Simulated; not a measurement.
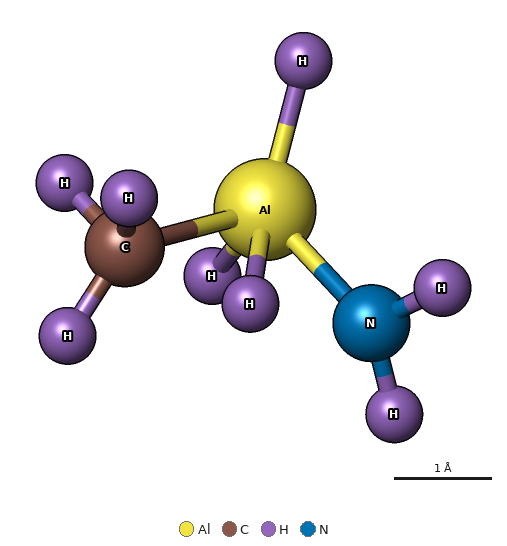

*The starting structure (ball-and-stick view, seen at a tilt). Sticks mark near contacts.*

**Molecular dynamics, with input and output: CH8AlN (part 1 of 3)**

CH8AlN, computed with RKS r2SCAN/6-31G*.

It belongs to a series of runs on one base structure; here: dynamics from the highest image of the converged band.

The input:
```yaml
crystal:
  periodic: [false, false, false]
  atoms:
    - { symbol: Al, position_ang: [-0.012256, -0.420101, 0.144142] }
    - { symbol: C, position_ang: [-0.109562, 0.003484, 2.276697] }
    - { symbol: H, position_ang: [-1.02831, 0.001254, 2.876133] }
    - { symbol: H, position_ang: [0.753588, -0.136902, 2.939157] }
    - { symbol: H, position_ang: [-0.020177, 1.044886, 1.909865] }
    - { symbol: H, position_ang: [1.458067, -0.038042, -0.33791] }
    - { symbol: H, position_ang: [-1.342236, 0.156723, -0.518212] }
    - { symbol: "N", position_ang: [-0.200509, -2.241975, 0.737818] }
    - { symbol: H, position_ang: [-1.051717, -2.779718, 0.597004] }
    - { symbol: H, position_ang: [0.599395, -2.869249, 0.775951] }
    - { symbol: H, position_ang: [-0.215884, -1.308458, 1.721255] }
basis:
  gaussian: { orbitals: "6-31G*" }
hamiltonian:
  xc: r2scan
md:
  timestep: 0.5
  n_steps: 200
  ensemble: nve
  temperature: 100.0
  initial_velocities: maxwell_boltzmann
  seed: 7352
```

Launched with:
```bash
dft run input.yaml --threads 1 --pin off --max-ram 2048MiB --backend cpu --events-out ev --progress --plain --runs-dir out
```

What the program printed:
```
Engine: dft, aarch64-unknown-linux-gnu
Functional definition: r2SCAN
  parameter k0 = 0.174
  parameter k1 = 0.065
  parameter a1 = 4.9479
  exchange = r2scan_x(k0 = k0, k1 = k1, a1 = a1)
  correlation = r2scan_c
919 factors; their error is unknown
mean field evaluation 1: about -9242.1103 eV, gradient 6.4e1 eV
mean field evaluation 2: about -9232.1959 eV, gradient 8.8e1 eV
mean field evaluation 4: about -9250.6168 eV, gradient 5.3e0 eV
mean field evaluation 8: about -9250.6848 eV, gradient 3.7e-2 eV
mean field evaluation 16: about -9250.6491 eV, gradient 3.3e-5 eV
mean field -9250.64913956 eV, -339.9550855638 hartree, gradient 3.3e-5 eV, S^2 0.000000; 0 other end points of the search recorded, 0 dependent functions left out
the calculation of the forces begins
reference -9250.64915258 eV, -339.9550860422 hartree; 17, 17 occupied and 48, 48 virtual orbitals, 919 factors
md step     0: t =     0.00 fs  T =   100.0 K  F+E_penalty+E_count = -9250.64913956 eV  E_kin = 0.116334 eV  conserved = -9250.53280556 eV  (26 SCF iters)
these checks for a lower state are left out or cut short: starts, cluster_reference, orbital_swaps, neighbouring_geometries, increment
919 factors; their error is unknown
mean field -9250.64817283 eV, -339.9550500369 hartree, gradient 2.7e-5 eV, S^2 0.000000; 0 other end points of the search recorded, 0 dependent functions left out
the calculation of the forces begins
reference -9250.64818586 eV, -339.9550505158 hartree; 17, 17 occupied and 48, 48 virtual orbitals, 919 factors
md step     1: t =     0.50 fs  T =    99.2 K  F+E_penalty+E_count = -9250.64817283 eV  E_kin = 0.115379 eV  conserved = -9250.53279343 eV  (29 SCF iters)
[... from here on the SCF iterations and repeated set-up lines of each step are left out, up to the last step ...]
md step     2: t =     1.00 fs  T =    96.5 K  F+E_penalty+E_count = -9250.64497447 eV  E_kin = 0.112214 eV  conserved = -9250.53276093 eV  (28 SCF iters)
md step     3: t =     1.50 fs  T =    92.3 K  F+E_penalty+E_count = -9250.64005292 eV  E_kin = 0.107335 eV  conserved = -9250.53271836 eV  (29 SCF iters)
md step     4: t =     2.00 fs  T =    87.2 K  F+E_penalty+E_count = -9250.63407648 eV  E_kin = 0.101398 eV  conserved = -9250.53267803 eV  (29 SCF iters)
md step     5: t =     2.50 fs  T =    81.7 K  F+E_penalty+E_count = -9250.62768220 eV  E_kin = 0.095033 eV  conserved = -9250.53264934 eV  (28 SCF iters)
md step     6: t =     3.00 fs  T =    76.2 K  F+E_penalty+E_count = -9250.62132886 eV  E_kin = 0.088693 eV  conserved = -9250.53263549 eV  (29 SCF iters)
md step     7: t =     3.50 fs  T =    71.0 K  F+E_penalty+E_count = -9250.61524716 eV  E_kin = 0.082614 eV  conserved = -9250.53263291 eV  (29 SCF iters)
md step     8: t =     4.00 fs  T =    66.1 K  F+E_penalty+E_count = -9250.60949257 eV  E_kin = 0.076859 eV  conserved = -9250.53263398 eV  (29 SCF iters)
md step     9: t =     4.50 fs  T =    61.4 K  F+E_penalty+E_count = -9250.60406020 eV  E_kin = 0.071429 eV  conserved = -9250.53263148 eV  (29 SCF iters)
md step    10: t =     5.00 fs  T =    57.1 K  F+E_penalty+E_count = -9250.59899893 eV  E_kin = 0.066378 eV  conserved = -9250.53262119 eV  (29 SCF iters)
md step    11: t =     5.50 fs  T =    53.2 K  F+E_penalty+E_count = -9250.59447752 eV  E_kin = 0.061874 eV  conserved = -9250.53260334 eV  (28 SCF iters)
md step    12: t =     6.00 fs  T =    50.0 K  F+E_penalty+E_count = -9250.59078180 eV  E_kin = 0.058200 eV  conserved = -9250.53258196 eV  (27 SCF iters)
md step    13: t =     6.50 fs  T =    47.9 K  F+E_penalty+E_count = -9250.58825239 eV  E_kin = 0.055690 eV  conserved = -9250.53256279 eV  (28 SCF iters)
md step    14: t =     7.00 fs  T =    47.0 K  F+E_penalty+E_count = -9250.58719299 eV  E_kin = 0.054641 eV  conserved = -9250.53255164 eV  (28 SCF iters)
md step    15: t =     7.50 fs  T =    47.5 K  F+E_penalty+E_count = -9250.58778262 eV  E_kin = 0.055231 eV  conserved = -9250.53255148 eV  (29 SCF iters)
md step    16: t =     8.00 fs  T =    49.4 K  F+E_penalty+E_count = -9250.59002811 eV  E_kin = 0.057467 eV  conserved = -9250.53256158 eV  (29 SCF iters)
md step    17: t =     8.50 fs  T =    52.6 K  F+E_penalty+E_count = -9250.59377753 eV  E_kin = 0.061201 eV  conserved = -9250.53257700 eV  (29 SCF iters)
md step    18: t =     9.00 fs  T =    56.9 K  F+E_penalty+E_count = -9250.59879853 eV  E_kin = 0.066208 eV  conserved = -9250.53259011 eV  (26 SCF iters)
md step    19: t =     9.50 fs  T =    62.2 K  F+E_penalty+E_count = -9250.60489913 eV  E_kin = 0.072306 eV  conserved = -9250.53259316 eV  (29 SCF iters)
md step    20: t =    10.00 fs  T =    68.3 K  F+E_penalty+E_count = -9250.61204847 eV  E_kin = 0.079467 eV  conserved = -9250.53258185 eV  (28 SCF iters)
md step    21: t =    10.50 fs  T =    75.6 K  F+E_penalty+E_count = -9250.62044721 eV  E_kin = 0.087890 eV  conserved = -9250.53255675 eV  (28 SCF iters)
md step    22: t =    11.00 fs  T =    84.2 K  F+E_penalty+E_count = -9250.63051886 eV  E_kin = 0.097995 eV  conserved = -9250.53252410 eV  (29 SCF iters)
md step    23: t =    11.50 fs  T =    94.8 K  F+E_penalty+E_count = -9250.64282129 eV  E_kin = 0.110329 eV  conserved = -9250.53249225 eV  (28 SCF iters)
md step    24: t =    12.00 fs  T =   107.8 K  F+E_penalty+E_count = -9250.65791760 eV  E_kin = 0.125447 eV  conserved = -9250.53247055 eV  (28 SCF iters)
md step    25: t =    12.50 fs  T =   123.6 K  F+E_penalty+E_count = -9250.67624304 eV  E_kin = 0.143777 eV  conserved = -9250.53246645 eV  (28 SCF iters)
md step    26: t =    13.00 fs  T =   142.3 K  F+E_penalty+E_count = -9250.69799842 eV  E_kin = 0.165512 eV  conserved = -9250.53248614 eV  (28 SCF iters)
md step    27: t =    13.50 fs  T =   163.8 K  F+E_penalty+E_count = -9250.72306946 eV  E_kin = 0.190535 eV  conserved = -9250.53253466 eV  (28 SCF iters)
md step    28: t =    14.00 fs  T =   187.7 K  F+E_penalty+E_count = -9250.75097050 eV  E_kin = 0.218358 eV  conserved = -9250.53261256 eV  (28 SCF iters)
md step    29: t =    14.50 fs  T =   213.3 K  F+E_penalty+E_count = -9250.78084887 eV  E_kin = 0.248137 eV  conserved = -9250.53271213 eV  (28 SCF iters)
md step    30: t =    15.00 fs  T =   239.7 K  F+E_penalty+E_count = -9250.81162122 eV  E_kin = 0.278812 eV  conserved = -9250.53280888 eV  (28 SCF iters)
md step    31: t =    15.50 fs  T =   266.0 K  F+E_penalty+E_count = -9250.84233844 eV  E_kin = 0.309478 eV  conserved = -9250.53286081 eV  (27 SCF iters)
md step    32: t =    16.00 fs  T =   292.2 K  F+E_penalty+E_count = -9250.87277531 eV  E_kin = 0.339951 eV  conserved = -9250.53282434 eV  (28 SCF iters)
md step    33: t =    16.50 fs  T =   319.2 K  F+E_penalty+E_count = -9250.90399327 eV  E_kin = 0.371302 eV  conserved = -9250.53269137 eV  (28 SCF iters)
md step    34: t =    17.00 fs  T =   348.9 K  F+E_penalty+E_count = -9250.93835560 eV  E_kin = 0.405832 eV  conserved = -9250.53252339 eV  (27 SCF iters)
md step    35: t =    17.50 fs  T =   383.5 K  F+E_penalty+E_count = -9250.97854657 eV  E_kin = 0.446106 eV  conserved = -9250.53244059 eV  (27 SCF iters)
md step    36: t =    18.00 fs  T =   424.0 K  F+E_penalty+E_count = -9251.02582139 eV  E_kin = 0.493279 eV  conserved = -9250.53254197 eV  (28 SCF iters)
md step    37: t =    18.50 fs  T =   469.2 K  F+E_penalty+E_count = -9251.07863420 eV  E_kin = 0.545816 eV  conserved = -9250.53281808 eV  (26 SCF iters)
md step    38: t =    19.00 fs  T =   515.5 K  F+E_penalty+E_count = -9251.13285814 eV  E_kin = 0.599715 eV  conserved = -9250.53314328 eV  (28 SCF iters)
md step    39: t =    19.50 fs  T =   559.0 K  F+E_penalty+E_count = -9251.18366300 eV  E_kin = 0.650299 eV  conserved = -9250.53336448 eV  (28 SCF iters)
md step    40: t =    20.00 fs  T =   596.9 K  F+E_penalty+E_count = -9251.22778454 eV  E_kin = 0.694383 eV  conserved = -9250.53340117 eV  (28 SCF iters)
md step    41: t =    20.50 fs  T =   628.8 K  F+E_penalty+E_count = -9251.26475550 eV  E_kin = 0.731483 eV  conserved = -9250.53327287 eV  (28 SCF iters)
md step    42: t =    21.00 fs  T =   656.4 K  F+E_penalty+E_count = -9251.29666568 eV  E_kin = 0.763608 eV  conserved = -9250.53305735 eV  (28 SCF iters)
md step    43: t =    21.50 fs  T =   682.7 K  F+E_penalty+E_count = -9251.32699627 eV  E_kin = 0.794154 eV  conserved = -9250.53284215 eV  (29 SCF iters)
md step    44: t =    22.00 fs  T =   710.5 K  F+E_penalty+E_count = -9251.35925689 eV  E_kin = 0.826561 eV  conserved = -9250.53269582 eV  (29 SCF iters)
md step    45: t =    22.50 fs  T =   742.1 K  F+E_penalty+E_count = -9251.39591593 eV  E_kin = 0.863268 eV  conserved = -9250.53264772 eV  (27 SCF iters)
md step    46: t =    23.00 fs  T =   778.1 K  F+E_penalty+E_count = -9251.43785346 eV  E_kin = 0.905143 eV  conserved = -9250.53271069 eV  (27 SCF iters)
md step    47: t =    23.50 fs  T =   817.7 K  F+E_penalty+E_count = -9251.48415055 eV  E_kin = 0.951269 eV  conserved = -9250.53288176 eV  (27 SCF iters)
md step    48: t =    24.00 fs  T =   858.8 K  F+E_penalty+E_count = -9251.53219352 eV  E_kin = 0.999071 eV  conserved = -9250.53312217 eV  (27 SCF iters)
md step    49: t =    24.50 fs  T =   898.2 K  F+E_penalty+E_count = -9251.57824611 eV  E_kin = 1.044866 eV  conserved = -9250.53338046 eV  (28 SCF iters)
md step    50: t =    25.00 fs  T =   932.5 K  F+E_penalty+E_count = -9251.61835682 eV  E_kin = 1.084786 eV  conserved = -9250.53357059 eV  (27 SCF iters)
md step    51: t =    25.50 fs  T =   959.4 K  F+E_penalty+E_count = -9251.64968583 eV  E_kin = 1.116080 eV  conserved = -9250.53360604 eV  (27 SCF iters)
md step    52: t =    26.00 fs  T =   978.5 K  F+E_penalty+E_count = -9251.67182368 eV  E_kin = 1.138377 eV  conserved = -9250.53344712 eV  (27 SCF iters)
md step    53: t =    26.50 fs  T =   992.1 K  F+E_penalty+E_count = -9251.68733661 eV  E_kin = 1.154185 eV  conserved = -9250.53315112 eV  (27 SCF iters)
md step    54: t =    27.00 fs  T =  1003.9 K  F+E_penalty+E_count = -9251.70076592 eV  E_kin = 1.167872 eV  conserved = -9250.53289385 eV  (26 SCF iters)
md step    55: t =    27.50 fs  T =  1017.0 K  F+E_penalty+E_count = -9251.71600276 eV  E_kin = 1.183149 eV  conserved = -9250.53285378 eV  (27 SCF iters)
md step    56: t =    28.00 fs  T =  1032.0 K  F+E_penalty+E_count = -9251.73361994 eV  E_kin = 1.200538 eV  conserved = -9250.53308237 eV  (26 SCF iters)
md step    57: t =    28.50 fs  T =  1045.8 K  F+E_penalty+E_count = -9251.75012783 eV  E_kin = 1.216675 eV  conserved = -9250.53345307 eV  (26 SCF iters)
md step    58: t =    29.00 fs  T =  1053.9 K  F+E_penalty+E_count = -9251.75985022 eV  E_kin = 1.226092 eV  conserved = -9250.53375823 eV  (26 SCF iters)
md step    59: t =    29.50 fs  T =  1052.3 K  F+E_penalty+E_count = -9251.75802400 eV  E_kin = 1.224168 eV  conserved = -9250.53385645 eV  (27 SCF iters)
md step    60: t =    30.00 fs  T =  1039.5 K  F+E_penalty+E_count = -9251.74299506 eV  E_kin = 1.209259 eV  conserved = -9250.53373575 eV  (27 SCF iters)
md step    61: t =    30.50 fs  T =  1016.9 K  F+E_penalty+E_count = -9251.71650895 eV  E_kin = 1.183032 eV  conserved = -9250.53347661 eV  (26 SCF iters)
md step    62: t =    31.00 fs  T =   988.0 K  F+E_penalty+E_count = -9251.68254734 eV  E_kin = 1.149363 eV  conserved = -9250.53318409 eV  (27 SCF iters)
md step    63: t =    31.50 fs  T =   956.5 K  F+E_penalty+E_count = -9251.64571282 eV  E_kin = 1.112772 eV  conserved = -9250.53294042 eV  (26 SCF iters)
md step    64: t =    32.00 fs  T =   925.9 K  F+E_penalty+E_count = -9251.60989966 eV  E_kin = 1.077107 eV  conserved = -9250.53279260 eV  (27 SCF iters)
md step    65: t =    32.50 fs  T =   898.1 K  F+E_penalty+E_count = -9251.57749631 eV  E_kin = 1.044738 eV  conserved = -9250.53275827 eV  (26 SCF iters)
md step    66: t =    33.00 fs  T =   873.6 K  F+E_penalty+E_count = -9251.54907009 eV  E_kin = 1.016237 eV  conserved = -9250.53283315 eV  (26 SCF iters)
md step    67: t =    33.50 fs  T =   851.4 K  F+E_penalty+E_count = -9251.52344095 eV  E_kin = 0.990451 eV  conserved = -9250.53298975 eV  (27 SCF iters)
md step    68: t =    34.00 fs  T =   829.5 K  F+E_penalty+E_count = -9251.49814741 eV  E_kin = 0.964975 eV  conserved = -9250.53317203 eV  (27 SCF iters)
md step    69: t =    34.50 fs  T =   805.5 K  F+E_penalty+E_count = -9251.47036456 eV  E_kin = 0.937068 eV  conserved = -9250.53329691 eV  (27 SCF iters)
md step    70: t =    35.00 fs  T =   777.9 K  F+E_penalty+E_count = -9251.43820700 eV  E_kin = 0.904928 eV  conserved = -9250.53327943 eV  (28 SCF iters)
md step    71: t =    35.50 fs  T =   746.9 K  F+E_penalty+E_count = -9251.40199035 eV  E_kin = 0.868903 eV  conserved = -9250.53308741 eV  (28 SCF iters)
md step    72: t =    36.00 fs  T =   715.0 K  F+E_penalty+E_count = -9251.36462664 eV  E_kin = 0.831829 eV  conserved = -9250.53279793 eV  (27 SCF iters)
md step    73: t =    36.50 fs  T =   685.8 K  F+E_penalty+E_count = -9251.33038931 eV  E_kin = 0.797805 eV  conserved = -9250.53258468 eV  (27 SCF iters)
md step    74: t =    37.00 fs  T =   661.6 K  F+E_penalty+E_count = -9251.30232306 eV  E_kin = 0.769721 eV  conserved = -9250.53260203 eV  (27 SCF iters)
md step    75: t =    37.50 fs  T =   642.3 K  F+E_penalty+E_count = -9251.28000895 eV  E_kin = 0.747156 eV  conserved = -9250.53285269 eV  (27 SCF iters)
md step    76: t =    38.00 fs  T =   624.4 K  F+E_penalty+E_count = -9251.25956034 eV  E_kin = 0.726383 eV  conserved = -9250.53317736 eV  (25 SCF iters)
md step    77: t =    38.50 fs  T =   603.9 K  F+E_penalty+E_count = -9251.23597897 eV  E_kin = 0.702596 eV  conserved = -9250.53338252 eV  (28 SCF iters)
md step    78: t =    39.00 fs  T =   578.2 K  F+E_penalty+E_count = -9251.20604865 eV  E_kin = 0.672675 eV  conserved = -9250.53337346 eV  (28 SCF iters)
md step    79: t =    39.50 fs  T =   547.3 K  F+E_penalty+E_count = -9251.16982225 eV  E_kin = 0.636640 eV  conserved = -9250.53318271 eV  (29 SCF iters)
md step    80: t =    40.00 fs  T =   513.4 K  F+E_penalty+E_count = -9251.13021011 eV  E_kin = 0.597300 eV  conserved = -9250.53291047 eV  (28 SCF iters)
md step    81: t =    40.50 fs  T =   480.4 K  F+E_penalty+E_count = -9251.09148454 eV  E_kin = 0.558830 eV  conserved = -9250.53265419 eV  (28 SCF iters)
md step    82: t =    41.00 fs  T =   451.5 K  F+E_penalty+E_count = -9251.05774677 eV  E_kin = 0.525272 eV  conserved = -9250.53247487 eV  (28 SCF iters)
md step    83: t =    41.50 fs  T =   429.4 K  F+E_penalty+E_count = -9251.03191204 eV  E_kin = 0.499515 eV  conserved = -9250.53239743 eV  (29 SCF iters)
md step    84: t =    42.00 fs  T =   415.0 K  F+E_penalty+E_count = -9251.01525750 eV  E_kin = 0.482834 eV  conserved = -9250.53242389 eV  (29 SCF iters)
md step    85: t =    42.50 fs  T =   408.2 K  F+E_penalty+E_count = -9251.00736490 eV  E_kin = 0.474824 eV  conserved = -9250.53254073 eV  (29 SCF iters)
md step    86: t =    43.00 fs  T =   407.1 K  F+E_penalty+E_count = -9251.00634764 eV  E_kin = 0.473630 eV  conserved = -9250.53271727 eV  (28 SCF iters)
md step    87: t =    43.50 fs  T =   409.6 K  F+E_penalty+E_count = -9251.00938218 eV  E_kin = 0.476485 eV  conserved = -9250.53289759 eV  (28 SCF iters)
md step    88: t =    44.00 fs  T =   413.1 K  F+E_penalty+E_count = -9251.01361532 eV  E_kin = 0.480608 eV  conserved = -9250.53300694 eV  (28 SCF iters)
md step    89: t =    44.50 fs  T =   416.4 K  F+E_penalty+E_count = -9251.01734083 eV  E_kin = 0.484364 eV  conserved = -9250.53297711 eV  (28 SCF iters)
```

Timing: a run of the r2SCAN/6-31G* dynamics calculation behind this (11 atoms in its input) took 14 min of wall time on one thread of Arm Neoverse V1, with a peak memory of 0.12 GiB. The host was shared, so the time is rough. The program was a development build.
